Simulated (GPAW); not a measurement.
## CH4Zn: geometry relaxation (part 1 of 5)

System: CH4Zn, SMILES [CH3][ZnH].
Method: OLYP/dz(dzp), dispersion D4, scalar-relativistic datasets (GPAW 26.7.0).

The geometry comes from this level: GFN2-xTB.

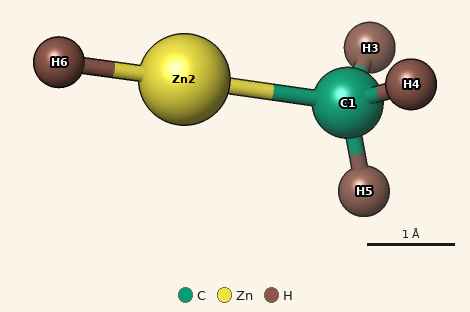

Figure 1. The starting structure (ball-and-stick view, seen at a tilt; atoms are numbered from 1 in the order of the input). Sticks mark near contacts.

Input file (molecule.py)
```python
from ase.calculators.mixing import SumCalculator
from ase.io import read, write
from ase.optimize import FIRE2
from dftd4.ase import DFTD4
from gpaw import GPAW, setup_paths
from gpaw.atom.configurations import parameters
from gpaw.atom.generator import Generator

atoms = read("molecule.xyz")
atoms.center(vacuum=4.5)

for symbol in ["C", "H", "Zn"]:
    Generator(symbol, xcname="GGA_X_OPTX+GGA_C_LYP", scalarrel=True, nofiles=True, txt=None).run(**parameters[symbol])
setup_paths.insert(0, ".")

dft = GPAW(mode="lcao",
           basis="dz(dzp)",
           h=0.2,
           xc="GGA_X_OPTX+GGA_C_LYP",
           maxiter=120,
           txt="-")
atoms.calc = SumCalculator([DFTD4(method="OLYP"), dft])

opt = FIRE2(atoms, trajectory="molecule.traj")
converged = opt.run(fmax=0.05, steps=100)
print("Converged:", converged)
print(f"Final energy: {atoms.get_potential_energy():.5f} eV")
print(f"r(Zn1-C0)               {atoms.get_distance(1, 0):.4f} Ang")
print(f"r(H3-C0): {atoms.get_distance(3, 0):.4f} Ang")
write("relaxed.xyz", atoms)
```

File molecule.xyz
```
6

C     -0.178160    -0.412960    -0.559060
Zn     0.322700     0.738560     1.007470
H      0.590760    -1.140830    -0.806130
H     -1.088830    -0.980150    -0.385660
H     -0.348840     0.166680    -1.463090
H      0.702370     1.628690     2.206470
```

Hardware: 1 thread of Intel Xeon (Granite Rapids), 12 GiB of memory available, shared host.

Launched with:
```bash
OMP_NUM_THREADS=1 python molecule.py
```

Output
```
__  _  _
 | _ |_)|_||  |
 |__||  | ||/\| - 26.7.0

units:  Angstrom and eV
cores:  1
OpenMP: False

Versions:
  Python: 3.12.14
  ASE:    3.29.0
  Numpy:  2.5.5
  Scipy:  1.18.1
  Libxc:  7.0.0

        _gpaw.cpython-312-x86_64-linux-gnu.so

Input parameters:
  mode=LCAO(),
  basis={'default': 'dz(dzp)'},
  h=0.2,
  maxiter=120,
  xc=XC(name='GGA_X_OPTX+GGA_C_LYP')
        .--------------------------.
       /|                          |
      / |                          |
     /  |                          |
    /   |                          |
   /    |                          |
  /     |                          |
 *      |                          |
 |      |            H             |
 |      |                          |
 |      |           Zn             |
 |      |                          |
 |      |                          |
 |      |      H  C                |
 |      |         HH               |
 |      |                          |
 |      .--------------------------.
 |     /                          /
 |    /                          /
 |   /                          /
 |  /                          /
 | /                          /
 |/                          /
 *--------------------------*

Atoms  # Å, Bohr magnetons
|   | symbol |        x |        y |        z |    initial magnetic moments |
|---|--------|----------|----------|----------|-----------------------------|
| 0 |      C | 5.410670 | 5.227870 | 5.404030 | ( 0.0000,  0.0000,  0.0000) |
| 1 |     Zn | 5.911530 | 6.379390 | 6.970560 | ( 0.0000,  0.0000,  0.0000) |
| 2 |      H | 6.179590 | 4.500000 | 5.156960 | ( 0.0000,  0.0000,  0.0000) |
| 3 |      H | 4.500000 | 4.660680 | 5.577430 | ( 0.0000,  0.0000,  0.0000) |
| 4 |      H | 5.239990 | 5.807510 | 4.500000 | ( 0.0000,  0.0000,  0.0000) |
| 5 |      H | 6.291200 | 7.269520 | 8.169560 | ( 0.0000,  0.0000,  0.0000) |

Unit cell  # Å
| periodic |         x |         y |         z |   lengths |    angles |
|----------|-----------|-----------|-----------|-----------|-----------|
|       no | 10.791200 |  0.000000 |  0.000000 | 10.791200 | 90.000000 |
|       no |  0.000000 | 11.769520 |  0.000000 | 11.769520 | 90.000000 |
|       no |  0.000000 |  0.000000 | 12.669560 | 12.669560 | 90.000000 |

Number of symmetries: 1
Symmetry operations  # r_c * U_cc + t_c -> r_c
|   | kind |            matrix            |
|---|------|------------------------------|
| 0 |  E   |  1, 0, 0,  0, 1, 0,  0, 0, 1 |

BZ-sampling:
  Number of BZ points: 1
  Number of IBZ points: 1

  Monkhorst-Pack size: [1, 1, 1]
  Monkhorst-Pack shift: [0, 0, 0]

K-points  # in reciprocal-cell coordinates
|   |                                coordinates |     weight |
|---|--------------------------------------------|------------|
| 0 | (  0.00000000,   0.00000000,   0.00000000) | 1.00000000 |

basis functions: 34
Spin-components: 1 (collinear spins)
Bands:           16
Projectors:      23
Spin-degeneracy: 2
Datatype:        <class 'float'>

  Storage: CPU
  Wave functions: 4_352 bytes (4_352 per core)

Parallelization:
  kpt:    1
  domain: 1
  band:   1

Density:
  Valence electrons: 20.0
  Components: 1
  Grid points: [52 60 64]
  Charge: 0.0  # |e|

Potential:
  Grid points: [52 60 64]

species:
  C:
    name:    Carbon
    Z:       6.0
    valence: 4
    core:    2
    charge:  0.0  # [|e|]
    file:    C.GGA_X_OPTX+GGA_C_LYP
    compensation charges:
      type: gauss
      rc: 0.20  # [Å]
      lmax: 2
    cutoffs:
      filter: 1.14  # [Å]
      core: 1.14  # [Å]
    projectors
    | kind |    occ | energy [eV] | rcut [Å] |
    |------|--------|-------------|----------|
    |   2s |  2.000 |     -13.806 |    0.635 |
    |   2p |  2.000 |      -5.153 |    0.635 |
    |    s |        |      13.405 |    0.635 |
    |    p |        |      22.059 |    0.635 |
    |    d |        |       0.000 |    0.635 |

    LCAO basis set for C:
      Name: dz(dzp)
      File: C.dzp.basis.gz
      Number of radial functions: 4
      Number of spherical harmonics: 8
        l=0, rc=5.5469 Bohr: 2s-sz confined orbital
        l=1, rc=6.6719 Bohr: 2p-sz confined orbital
        l=0, rc=3.0312 Bohr: 2s-dz split-valence wave
        l=1, rc=3.7500 Bohr: 2p-dz split-valence wave
      Number of RI-basis functions 0

  Zn:
    name:    Zinc
    Z:       30.0
    valence: 12
    core:    18
    charge:  0.0  # [|e|]
    file:    Zn.GGA_X_OPTX+GGA_C_LYP
    compensation charges:
      type: gauss
      rc: 0.37  # [Å]
      lmax: 2
    cutoffs:
      filter: 2.14  # [Å]
      core: 2.28  # [Å]
    projectors
    | kind |    occ | energy [eV] | rcut [Å] |
    |------|--------|-------------|----------|
    |   4s |  2.000 |      -5.638 |    1.286 |
    |   4p |  0.000 |      -1.044 |    1.270 |
    |   3d | 10.000 |     -10.222 |    1.180 |
    |    s |        |      21.574 |    1.286 |
    |    p |        |      26.167 |    1.270 |
    |    d |        |      16.989 |    1.180 |

    LCAO basis set for Zn:
      Name: dz(dzp)
      File: Zn.dzp.basis.gz
      Number of radial functions: 6
      Number of spherical harmonics: 18
        l=0, rc=8.1562 Bohr: 4s-sz confined orbital
        l=1, rc=12.4062 Bohr: 4p-sz confined orbital
        l=2, rc=4.3594 Bohr: 3d-sz confined orbital
        l=0, rc=4.7188 Bohr: 4s-dz split-valence wave
        l=1, rc=7.4844 Bohr: 4p-dz split-valence wave
        l=2, rc=2.8125 Bohr: 3d-dz split-valence wave
      Number of RI-basis functions 0

  H:
    name:    Hydrogen
    Z:       1.0
    valence: 1
    core:    0
    charge:  0.0  # [|e|]
    file:    H.GGA_X_OPTX+GGA_C_LYP
    compensation charges:
      type: gauss
      rc: 0.15  # [Å]
      lmax: 2
    cutoffs:
      filter: 0.85  # [Å]
      core: 0.53  # [Å]
    projectors
    | kind |    occ | energy [eV] | rcut [Å] |
    |------|--------|-------------|----------|
    |   1s |  1.000 |      -6.487 |    0.476 |
    |    s |        |      20.724 |    0.476 |
    |    p |        |       0.000 |    0.476 |

    LCAO basis set for H:
      Name: dz(dzp)
      File: H.dzp.basis.gz
      Number of radial functions: 2
      Number of spherical harmonics: 2
        l=0, rc=6.4219 Bohr: 1s-sz confined orbital
        l=0, rc=3.6094 Bohr: 1s-dz split-valence wave
      Number of RI-basis functions 0

Reference energy: -49961.709962  # eV

eigensolver:
  <gpaw.new.lcao.eigensolver.LCAOEigensolver object at 0x789874377ec0>
density mixing:
  MSR1-Mixer
  Pratt-step length: 0.05
  Maximum mixing coefficient: 0.75
  Old densities: 10
  SVD Regularization: 0.005
  Good broyden scale: 1.0
  Trust region scale: 1.0
  Backstep threshold: 4.0
  History deletion threshold: 6.0
  Fourier metric: weight=20.0, sigma=0.015

occupation numbers:
  # Zero width

FastPoissonSolver using
    Stencil: 6*3+1=19 point O(h^6) finite-difference Laplacian
    FFT axes: []
    FST axes: [np.int64(0), np.int64(1), np.int64(2)]

xc functional:
  name: GGA_X_OPTX+GGA_C_LYP with 2 nearest neighbor stencil
interpolation: tri-quintic # 5. degree polynomial

        .--------------------------.
       /|                          |
      / |                          |
     /  |                          |
    /   |                          |
   /    |                          |
  /     |                          |
 *      |                          |
 |      |            H             |
 |      |                          |
 |      |           Zn             |
 |      |                          |
 |      |                          |
 |      |      H  C                |
 |      |         HH               |
 |      |                          |
 |      .--------------------------.
 |     /                          /
 |    /                          /
 |   /                          /
 |  /                          /
 | /                          /
 |/                          /
 *--------------------------*

Atoms  # Å, Bohr magnetons
|   | symbol |        x |        y |        z |    initial magnetic moments |
|---|--------|----------|----------|----------|-----------------------------|
| 0 |      C | 5.410670 | 5.227870 | 5.404030 | ( 0.0000,  0.0000,  0.0000) |
| 1 |     Zn | 5.911530 | 6.379390 | 6.970560 | ( 0.0000,  0.0000,  0.0000) |
| 2 |      H | 6.179590 | 4.500000 | 5.156960 | ( 0.0000,  0.0000,  0.0000) |
| 3 |      H | 4.500000 | 4.660680 | 5.577430 | ( 0.0000,  0.0000,  0.0000) |
| 4 |      H | 5.239990 | 5.807510 | 4.500000 | ( 0.0000,  0.0000,  0.0000) |
| 5 |      H | 6.291200 | 7.269520 | 8.169560 | ( 0.0000,  0.0000,  0.0000) |

Unit cell  # Å
| periodic |         x |         y |         z |   lengths |    angles |
|----------|-----------|-----------|-----------|-----------|-----------|
|       no | 10.791200 |  0.000000 |  0.000000 | 10.791200 | 90.000000 |
|       no |  0.000000 | 11.769520 |  0.000000 | 11.769520 | 90.000000 |
|       no |  0.000000 |  0.000000 | 12.669560 | 12.669560 | 90.000000 |

Number of symmetries: 1
Symmetry operations  # r_c * U_cc + t_c -> r_c
|   | kind |            matrix            |
|---|------|------------------------------|
| 0 |  E   |  1, 0, 0,  0, 1, 0,  0, 0, 1 |

BZ-sampling:
  Number of BZ points: 1
  Number of IBZ points: 1

  Monkhorst-Pack size: [1, 1, 1]
  Monkhorst-Pack shift: [0, 0, 0]

K-points  # in reciprocal-cell coordinates
|   |                                coordinates |     weight |
|---|--------------------------------------------|------------|
| 0 | (  0.00000000,   0.00000000,   0.00000000) | 1.00000000 |

basis functions: 34
Spin-components: 1 (collinear spins)
Bands:           16
Projectors:      23
Spin-degeneracy: 2
Datatype:        <class 'float'>

  Storage: CPU
  Wave functions: 4_352 bytes (4_352 per core)

Parallelization:
  kpt:    1
  domain: 1
  band:   1

Density:
  Valence electrons: 20.0
  Components: 1
  Grid points: [52 60 64]
  Charge: 0.0  # |e|

Potential:
  Grid points: [52 60 64]

species:
  C:
    name:    Carbon
    Z:       6.0
    valence: 4
    core:    2
    charge:  0.0  # [|e|]
    file:    C.GGA_X_OPTX+GGA_C_LYP
    compensation charges:
      type: gauss
      rc: 0.20  # [Å]
      lmax: 2
    cutoffs:
      filter: 1.14  # [Å]
      core: 1.14  # [Å]
    projectors
    | kind |    occ | energy [eV] | rcut [Å] |
    |------|--------|-------------|----------|
    |   2s |  2.000 |     -13.806 |    0.635 |
    |   2p |  2.000 |      -5.153 |    0.635 |
    |    s |        |      13.405 |    0.635 |
    |    p |        |      22.059 |    0.635 |
    |    d |        |       0.000 |    0.635 |

    LCAO basis set for C:
      Name: dz(dzp)
      File: C.dzp.basis.gz
      Number of radial functions: 4
      Number of spherical harmonics: 8
        l=0, rc=5.5469 Bohr: 2s-sz confined orbital
        l=1, rc=6.6719 Bohr: 2p-sz confined orbital
        l=0, rc=3.0312 Bohr: 2s-dz split-valence wave
        l=1, rc=3.7500 Bohr: 2p-dz split-valence wave
      Number of RI-basis functions 0

  Zn:
    name:    Zinc
    Z:       30.0
    valence: 12
    core:    18
    charge:  0.0  # [|e|]
    file:    Zn.GGA_X_OPTX+GGA_C_LYP
    compensation charges:
      type: gauss
      rc: 0.37  # [Å]
      lmax: 2
    cutoffs:
      filter: 2.14  # [Å]
      core: 2.28  # [Å]
    projectors
    | kind |    occ | energy [eV] | rcut [Å] |
    |------|--------|-------------|----------|
    |   4s |  2.000 |      -5.638 |    1.286 |
    |   4p |  0.000 |      -1.044 |    1.270 |
    |   3d | 10.000 |     -10.222 |    1.180 |
    |    s |        |      21.574 |    1.286 |
    |    p |        |      26.167 |    1.270 |
    |    d |        |      16.989 |    1.180 |

    LCAO basis set for Zn:
      Name: dz(dzp)
      File: Zn.dzp.basis.gz
      Number of radial functions: 6
      Number of spherical harmonics: 18
        l=0, rc=8.1562 Bohr: 4s-sz confined orbital
        l=1, rc=12.4062 Bohr: 4p-sz confined orbital
        l=2, rc=4.3594 Bohr: 3d-sz confined orbital
        l=0, rc=4.7188 Bohr: 4s-dz split-valence wave
        l=1, rc=7.4844 Bohr: 4p-dz split-valence wave
        l=2, rc=2.8125 Bohr: 3d-dz split-valence wave
      Number of RI-basis functions 0

  H:
    name:    Hydrogen
    Z:       1.0
    valence: 1
    core:    0
    charge:  0.0  # [|e|]
    file:    H.GGA_X_OPTX+GGA_C_LYP
    compensation charges:
      type: gauss
      rc: 0.15  # [Å]
      lmax: 2
    cutoffs:
      filter: 0.85  # [Å]
      core: 0.53  # [Å]
    projectors
    | kind |    occ | energy [eV] | rcut [Å] |
    |------|--------|-------------|----------|
    |   1s |  1.000 |      -6.487 |    0.476 |
    |    s |        |      20.724 |    0.476 |
    |    p |        |       0.000 |    0.476 |

    LCAO basis set for H:
      Name: dz(dzp)
      File: H.dzp.basis.gz
      Number of radial functions: 2
      Number of spherical harmonics: 2
        l=0, rc=6.4219 Bohr: 1s-sz confined orbital
        l=0, rc=3.6094 Bohr: 1s-dz split-valence wave
      Number of RI-basis functions 0

Reference energy: -49961.709962  # eV

eigensolver:
  <gpaw.new.lcao.eigensolver.LCAOEigensolver object at 0x789874255fa0>
density mixing:
  MSR1-Mixer
  Pratt-step length: 0.05
  Maximum mixing coefficient: 0.75
  Old densities: 10
  SVD Regularization: 0.005
  Good broyden scale: 1.0
  Trust region scale: 1.0
  Backstep threshold: 4.0
  History deletion threshold: 6.0
  Fourier metric: weight=20.0, sigma=0.015

occupation numbers:
  # Zero width

FastPoissonSolver using
    Stencil: 6*3+1=19 point O(h^6) finite-difference Laplacian
    FFT axes: []
    FST axes: [np.int64(0), np.int64(1), np.int64(2)]

xc functional:
  name: GGA_X_OPTX+GGA_C_LYP with 2 nearest neighbor stencil
interpolation: tri-quintic # 5. degree polynomial

Initialization done in: 2.886 s

convergence criteria:
- Maximum [total energy] change in last 3 cyles: 0.0005 eV / valence electron
- Maximum integral of absolute [dens]ity change: 0.0001 electrons / valence electron
- Maximum integral of absolute [eigenst]ate change: 4e-08 eV^2 / valence electron
maximum number of iterations: 120

SCF iterations
|iter     |     time |      energy | eigst |  dens |
|---------|----------|-------------|-------|-------|
|iter:   1| 00:00:03 |   -5.263611 |      c|       |
|iter:   2| 00:00:03 |   -5.144682 |      c| -0.87 |
|iter:   3| 00:00:04 |   -4.571295 |      c| -0.90 |
|iter:   4| 00:00:04 |   -4.563292 |      c| -1.49 |
|iter:   5| 00:00:04 |   -4.562482c|      c| -2.14 |
|iter:   6| 00:00:05 |   -4.562511c|      c| -2.56 |
|iter:   7| 00:00:05 |   -4.562517c|      c| -3.21 |
|iter:   8| 00:00:05 |   -4.562515c|      c| -3.74 |
|iter:   9| 00:00:06 |   -4.562515c|      c| -4.22c|

Converged in 9 steps
SCF loop duration: 3.153 s (0.350 s/step)
Energy contributions relative to reference atoms: (reference = -49961.709962)

Energy contributions:
  Kinetic:         -13.806189
  Coulomb:          24.031799
  Zero:              0.793046
  External:          0.000000
  Xc:              -15.581171
  Entropy:           0.000000
  Spinorbit:         0.000000
  ----------------------------
  Free energy:      -4.562515
  Extrapolated:     -4.562515

dipole moment: (-0.057864, -0.131960, -0.179162)  # |e|*Ang
```

Cost: the GPAW run behind this (6 atoms in its input) took 2 min of wall time on one thread of Intel Xeon 6975P-C (Granite Rapids). The machine was shared with other jobs.
